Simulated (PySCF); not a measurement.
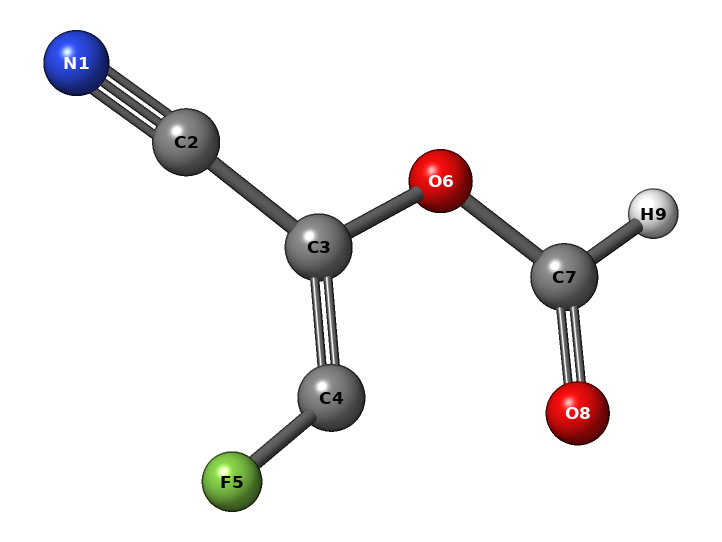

The species is neutral and a spin doublet. The computed structure is the end point of a GFN2-xTB optimisation. No frequency run is at hand to confirm it as a minimum. Level of theory: UKS B3LYP, pcH-1 on C F H N O, non-relativistic (PySCF 2.14.0).

Give the isotropic hyperfine couplings (Fermi-contact term alone) of N1, C2, C3, C4, F5, O6, C7, O8, H9.

```tsv
atom	isotope	a_iso (MHz)
N1	14N	0.0
C2	13C	54.1
C3	13C	56.9
C4	13C	707.2
F5	19F	363.8
O6	17O	7.6
C7	13C	−11.2
O8	17O	−72.3
H9	1H	33.8
```

The PySCF run behind this (9 atoms in its input) took 18 s (wall time) on one thread of AMD EPYC 9B45, with a peak memory of 0.73 GiB. The host was shared with other jobs, which can slow a run.
